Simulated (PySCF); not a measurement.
C4H7NSi

```xyz
13

Si    2.0787    0.4375    0.7196
N     1.2324    0.9486   -0.6810
C     0.0849    0.7694   -1.1683
C    -0.9696   -0.0192   -0.6240
C    -2.2069   -0.4522   -0.6642
C    -1.3831   -0.9545    0.4789
H     1.4294   -0.4763    1.6673
H     2.3796    1.7053    1.3831
H     3.2656   -0.2003    0.1534
H    -0.1553    1.2658   -2.1144
H    -3.1696   -0.4766   -1.1131
H    -1.5619   -0.5679    1.4759
H    -1.0287   -1.9792    0.4692
```

Geometry: GFN2-xTB.

Method: PBE0/pcSseg-1, SCF density, gas phase, non-relativistic in PySCF 2.14.0.

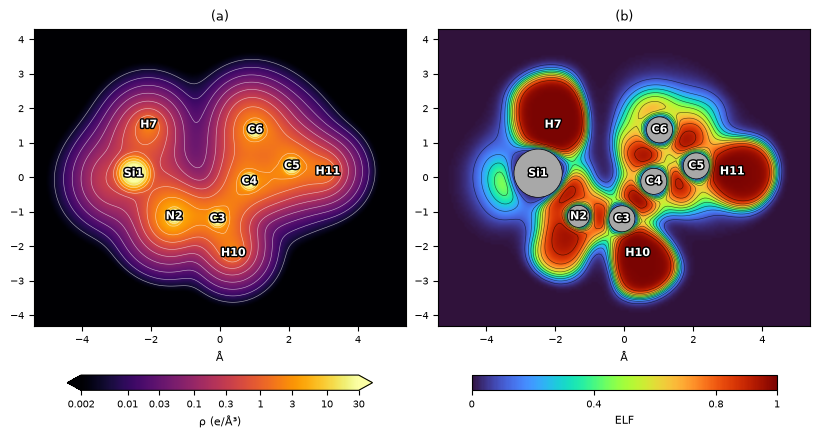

Figure 1. (a) electron density; (b) ELF on the plane of atoms N2, C3 and H10. Grey discs cover the atomic cores in the ELF map.

> Describe what can be read from this map.

- The section cuts through Si, N, C and H sites.
- C–N (1.26 Å): ρ at the midpoint is about 2.8 e/Å³; the ELF peaks at about 0.90 between the atoms: a short, multiple covalent bond.
- C–C (1.31 Å): the density is about 2.2 e/Å³ at the midpoint; the ELF peaks at about 0.85 between the atoms: a multiple bond.
- Si–N (1.71 Å): the density is about 1.1 e/Å³ at the midpoint; the ELF peaks at about 0.90 between the atoms: a shared but strongly polarised pair.
- C–H (1.06 Å): the density is about 2.1 e/Å³ at the midpoint; the ELF climbs to about 1 towards the hydrogen, as it does in any bond to H (a covalent bond by its length).
- C–C (1.42 Å): the density is about 1.9 e/Å³ at the midpoint; the ELF peaks at about 0.95 between the atoms (a covalent bond).
- The ELF also peaks beside N2, away from the bonds: lone-pair regions.

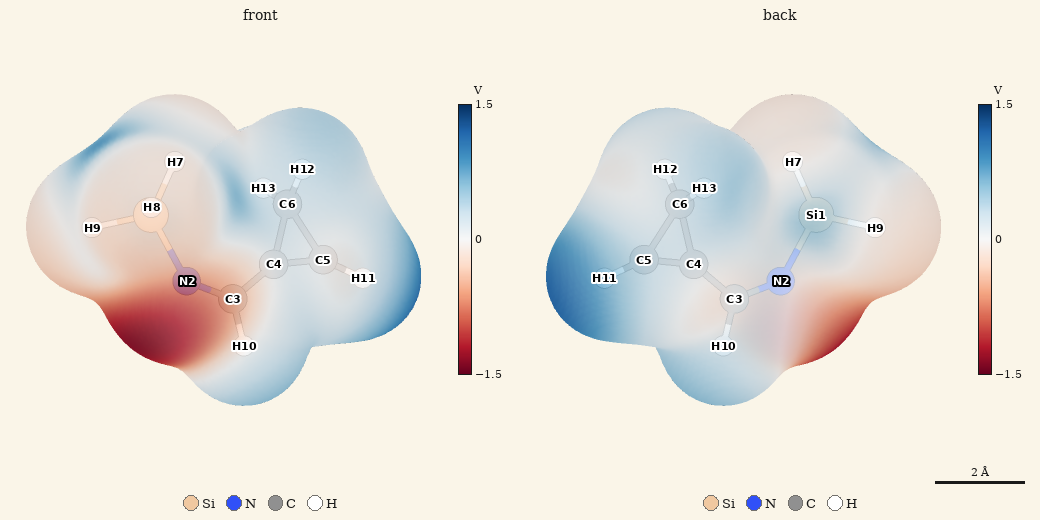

Figure 2. The molecular electrostatic potential painted on the density surface at 0.001 e/bohr³, seen from the front and from behind; the colour scale runs from red (negative) to blue (positive).

> Which sites attract a positive test charge, and which a negative one?

A positive charge is drawn to the negative regions and a negative charge to the positive ones. The most negative region (about −1.4 V) lies over N2, the most positive (about +1.2 V) over H11. N2 is a likely acceptor of a hydrogen bond.

> What dipole moment does the calculation give?

Its dipole moment is 2.27 D.

Timing: the PBE0/pcSseg-1 NMR shielding run behind this (13 atoms in its input) took 18 s (wall time) on one thread of Arm Neoverse V2, with a peak memory of 0.7 GiB. The host was shared, so the time is rough.
